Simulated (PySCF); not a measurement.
**vinylsilane (C2H6Si): NMR shifts, electronic excitations and K edges in gas and solvents**

Aim: compute the NMR shifts, electronic excitations and K edges of vinylsilane (C2H6Si) (`C=C[SiH3]`), and see what a dielectric continuum does where one was used.

The runs use PySCF 2.14.0, with density-fitted response routines of our own; the level of theory stands in each step. All values are computed, except where a source is named. Atoms count from 0, in the outputs and in this text.

## 1. The starting structure

9 atoms, charge 0, multiplicity 1; geometry from: GFN2-xTB. The atoms were then displaced at random by about 0.01 Å, so the start is not that level's minimum.

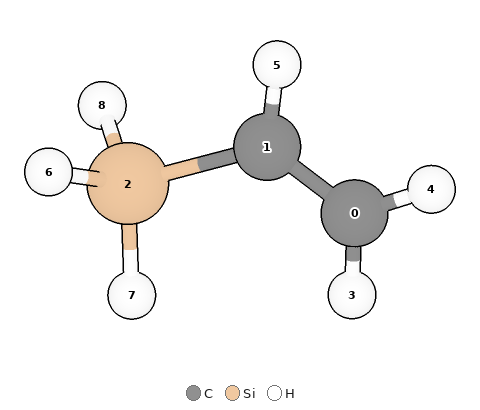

The starting geometry (carbon grey, silicon light orange, hydrogen white), atoms numbered.

## 2. Relaxing the molecule at PBE0-D3(BJ)/def2-SVP

The job: settings as JSON, then the geometry in Å.

```
{"job": {"xc": "PBE0", "basis": "def2-SVP", "d3": "d3bj", "grid": 1, "shake": 0.01, "kind": "geom"}, "charge": 0, "multiplicity": 1}
C      1.538770    -0.163000    -0.277590
C      0.499040     0.090940     0.534520
Si    -1.332140     0.052830     0.042110
H      1.395700    -0.373170    -1.325460
H      2.546270    -0.110210     0.028630
H      0.725500     0.334420     1.569270
H     -1.987720    -0.957280     0.862980
H     -1.423370    -0.268200    -1.374350
H     -1.904230     1.376520     0.333390
```

Launch:

```bash
$ OMP_NUM_THREADS=1 python probes_run.py task.json out
```

The driver reads the jobs from task.json and runs them one after another.

The log of the run:

```text
step   0  E = -368.90404842  max force = 0.034417
step   1  E = -368.90751970  max force = 0.012194
step   2  E = -368.90782800  max force = 0.001032
step   3  E = -368.90788057  max force = 0.001782
step   4  E = -368.90790882  max force = 0.000971
step   5  E = -368.90792461  max force = 0.000385
step   6  E = -368.90794264  max force = 0.001085
step   7  E = -368.90795783  max force = 0.001039
step   8  E = -368.90796653  max force = 0.000436
optimisation converged
```

It took 11 s on 1 thread of Arm Neoverse V2, shared host; peak memory 0.32 GiB.

Relaxation path:

```csv
step,energy from step 0 (eV),largest force component (eV/Å)
0,0.0000,1.7698
1,-0.0945,0.6270
2,-0.1028,0.0531
3,-0.1043,0.0916
4,-0.1050,0.0499
5,-0.1055,0.0198
6,-0.1060,0.0558
7,-0.1064,0.0534
8,-0.1066,0.0224
```

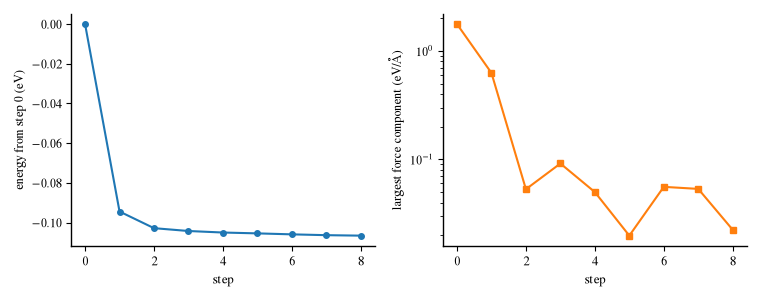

Energy and largest force along the relaxation.

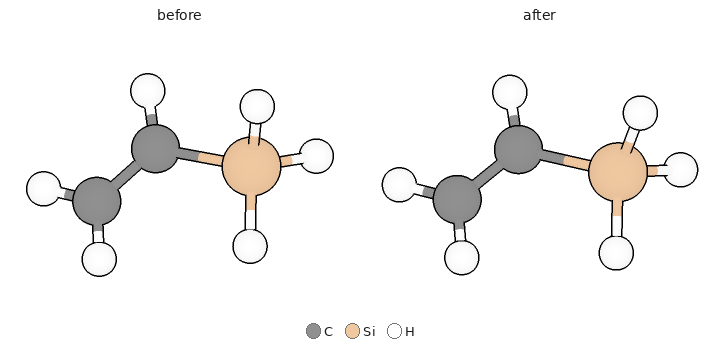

Before and after, at one scale.

Distances of close pairs at the start and the end, largest changes first:

```csv
bond,before (Å),after (Å),change (Å)
C0–H4,1.054,1.097,+0.042
Si2–H7,1.455,1.495,+0.040
Si2–H6,1.457,1.496,+0.039
C1–Si2,1.897,1.870,-0.027
Si2–H8,1.471,1.496,+0.025
C0–H3,1.078,1.096,+0.018
C1–H5,1.087,1.098,+0.012
C0–C1,1.344,1.338,-0.006
```

The end geometry stands in the next job.

```csv
at the end point,value
point group (found at 0.08 Å tolerance),Cs
"rotational constants (GHz, main isotopes)","34.099, 5.207, 4.767"
dipole moment (D),0.74
```

## 3. NMR shieldings: PBE0/pcSseg-1 in chloroform

The job: settings as JSON, then the geometry in Å.

```
{"job": {"kind": "nmr", "xc": "PBE0", "basis": "pcSseg-1", "solvent": "chloroform", "pop": true}, "charge": 0, "multiplicity": 1}
C      1.510283     0.090936    -0.347383
C      0.517075     0.143486     0.547312
Si    -1.280909    -0.126774     0.110950
H      1.323557    -0.115474    -1.407576
H      2.557684     0.252030    -0.065462
H      0.775501     0.352092     1.594334
H     -1.848235    -1.281311     0.875234
H     -1.391886    -0.403820    -1.353879
H     -2.102107     1.078517     0.445687
```

Level: GIAO PBE0/pcSseg-1 NMR shielding, non-relativistic, IEF-PCM chloroform.

The log of the run:

```text
coarse grid: 7520 points
cycle   1  E = -368.9965174142  dE = -4.118e-02  |g| = 2.614e-01  |ddm| = 2.507e+00
cycle   2  E = -368.9943064213  dE =  2.211e-03  |g| = 2.766e-01  |ddm| = 4.378e-01
cycle   3  E = -369.0149103187  dE = -2.060e-02  |g| = 2.578e-02  |ddm| = 2.417e-01
cycle   4  E = -369.0149683627  dE = -5.804e-05  |g| = 2.149e-02  |ddm| = 3.148e-02
cycle   5  E = -369.0150870181  dE = -1.187e-04  |g| = 2.073e-03  |ddm| = 1.572e-02
cycle   6  E = -369.0150880481  dE = -1.030e-06  |g| = 1.314e-04  |ddm| = 2.077e-03
final grid: 66576 points
cycle   7  E = -369.0328604811  dE = -9.124e-06  |g| = 4.519e-03  |ddm| = 1.224e-02
cycle   8  E = -369.0328594412  dE =  1.040e-06  |g| = 4.915e-03  |ddm| = 7.711e-03
cycle   9  E = -369.0328660606  dE = -6.619e-06  |g| = 1.621e-04  |ddm| = 4.000e-03
cycle  10  E = -369.0328660640  dE = -3.369e-09  |g| = 4.939e-05  |ddm| = 1.582e-04
cycle  11  E = -369.0328660643  dE = -2.960e-10  |g| = 3.370e-05  |ddm| = 5.653e-05
cycle  12  E = -369.0328660646  dE = -2.859e-10  |g| = 3.941e-06  |ddm| = 2.705e-05
converged SCF energy = -369.0328660646

GIAO shielding tensors (ppm)
atom      isotropic    diamagn.    paramagn.     s11        s22        s33       span
  0 C       36.040     254.351    -218.311    -92.445     42.582    157.982    250.427
  1 C       47.003     260.393    -213.390    -72.415     34.402    179.021    251.436
  2 Si     417.713     879.758    -462.044    372.473    414.651    466.017     93.544
  3 H       24.783      30.943      -6.160     21.227     24.532     28.590      7.363
  4 H       24.757      28.911      -4.154     21.543     24.308     28.420      6.877
  5 H       24.847      30.651      -5.804     23.316     24.332     26.893      3.577
  6 H       27.041      28.375      -1.334     24.375     25.185     31.564      7.189
  7 H       27.231      29.159      -1.928     24.596     26.034     31.063      6.467
  8 H       27.040      28.380      -1.340     24.380     25.178     31.563      7.183
```

Run time: 3.8 s. Hardware: 1 thread of Arm Neoverse V2, shared host; peak memory 0.43 GiB.

The references, computed at this level on geometries of the same kind, shield at (ppm): 1H TMS 31.25, 13C TMS 185.2, 29Si TMS 351.9. Their shielding less the atom's gives the shift. The references are single molecules in the same continuum. Atoms listed in one row are averaged.

```csv
atoms,environment,σ (ppm),δ (ppm)
C0,terminal =CH2 carbon,36.0,149.1
C1,alkene CH,47.0,138.2
H4,hydrogen on a terminal =CH2 carbon,24.76,6.49
H3,hydrogen on a terminal =CH2 carbon,24.78,6.46
H5,hydrogen on an alkene CH,24.85,6.40
"H6, H7, H8",hydrogen on a silicon bonded to C,27.10,4.14
Si2,"silicon bonded to C, 3 H",417.7,-65.9
```

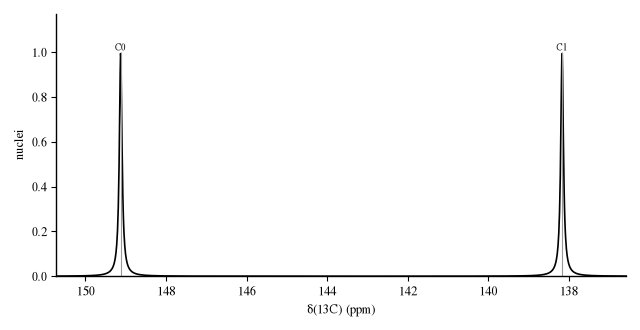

13C lines at the computed shifts, without couplings. Lines are broadened to a width of 0.08 ppm (Lorentzian).

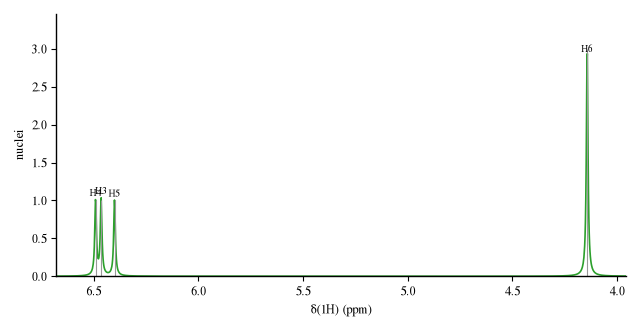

1H lines at the computed shifts, without couplings. Lines are broadened to a width of 0.01 ppm (Lorentzian).

Charges from the same density, by scheme (e):

```csv
atoms,Mulliken,IAO,Hirshfeld,ESP fit
C0,-0.19,-0.27,-0.08,-0.37
C1,-0.49,-0.43,-0.14,-0.26
Si2,0.54,0.60,0.31,0.39
```

ESP fit charges:

```csv
atom,value (e)
C0,-0.37
C1,-0.26
Si2,0.39
H3,0.19
H4,0.18
H5,0.17
H6,-0.10
H7,-0.09
H8,-0.10
```

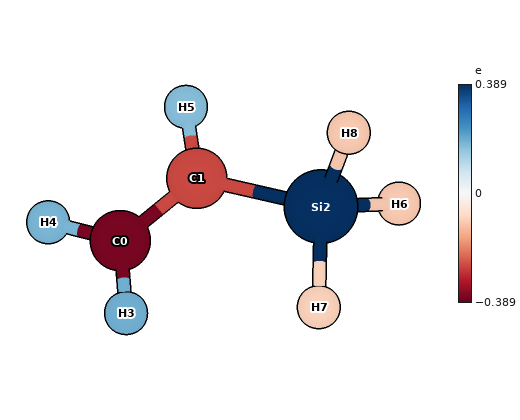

ESP fit charges, as colours on the atoms.

Mayer bond orders: C0–C1 1.98, C1–Si2 0.91.

## 4. Shielding tensors: PBE0/pcSseg-1 in cyclohexane

Same as in step 3 but for these lines:

```diff
@@ -1,2 +1,2 @@
-{"job": {"kind": "nmr", "xc": "PBE0", "basis": "pcSseg-1", "solvent": "chloroform", "pop": true}, "charge": 0, "multiplicity": 1}
+{"job": {"kind": "nmr", "xc": "PBE0", "basis": "pcSseg-1", "solvent": "cyclohexane", "pop": false}, "charge": 0, "multiplicity": 1}
 C      1.510283     0.090936    -0.347383
```

With the program's defaults for keys left out, this is: GIAO PBE0/pcSseg-1 NMR shielding, non-relativistic, IEF-PCM cyclohexane.

The log of the run:

```text
coarse grid: 7520 points
cycle   1  E = -368.9957469392  dE = -4.051e-02  |g| = 2.632e-01  |ddm| = 2.507e+00
cycle   2  E = -368.9930199197  dE =  2.727e-03  |g| = 2.813e-01  |ddm| = 4.455e-01
cycle   3  E = -369.0143306537  dE = -2.131e-02  |g| = 2.726e-02  |ddm| = 2.499e-01
cycle   4  E = -369.0143974302  dE = -6.678e-05  |g| = 2.253e-02  |ddm| = 3.360e-02
cycle   5  E = -369.0145289312  dE = -1.315e-04  |g| = 2.258e-03  |ddm| = 1.702e-02
cycle   6  E = -369.0145302051  dE = -1.274e-06  |g| = 1.416e-04  |ddm| = 2.278e-03
final grid: 66576 points
cycle   7  E = -369.0323079291  dE = -9.049e-06  |g| = 4.548e-03  |ddm| = 1.222e-02
cycle   8  E = -369.0323067282  dE =  1.201e-06  |g| = 4.992e-03  |ddm| = 7.882e-03
cycle   9  E = -369.0323135744  dE = -6.846e-06  |g| = 1.650e-04  |ddm| = 4.143e-03
cycle  10  E = -369.0323135782  dE = -3.758e-09  |g| = 4.791e-05  |ddm| = 1.682e-04
cycle  11  E = -369.0323135784  dE = -2.548e-10  |g| = 3.337e-05  |ddm| = 5.511e-05
cycle  12  E = -369.0323135787  dE = -2.838e-10  |g| = 4.340e-06  |ddm| = 2.767e-05
converged SCF energy = -369.0323135787

GIAO shielding tensors (ppm)
atom      isotropic    diamagn.    paramagn.     s11        s22        s33       span
  0 C       36.699     254.253    -217.554    -91.673     44.303    157.467    249.140
  1 C       46.938     260.329    -213.391    -72.676     34.685    178.806    251.482
  2 Si     417.652     879.754    -462.102    372.528    414.405    466.024     93.496
  3 H       24.848      31.012      -6.164     21.300     24.595     28.649      7.350
  4 H       24.827      28.967      -4.140     21.601     24.369     28.511      6.910
  5 H       24.904      30.711      -5.807     23.319     24.424     26.968      3.648
  6 H       27.025      28.342      -1.317     24.354     25.166     31.555      7.200
  7 H       27.230      29.153      -1.923     24.590     26.037     31.064      6.474
  8 H       27.024      28.346      -1.323     24.359     25.159     31.553      7.195
```

Wall time 2.9 s (1 thread of Arm Neoverse V2, shared host); peak memory 0.43 GiB.

This run: δ C0 148.1, C1 137.9, Si2 -65.7, H4 6.43, H3 6.41 ppm.

(Continued in part 2 of 2.)
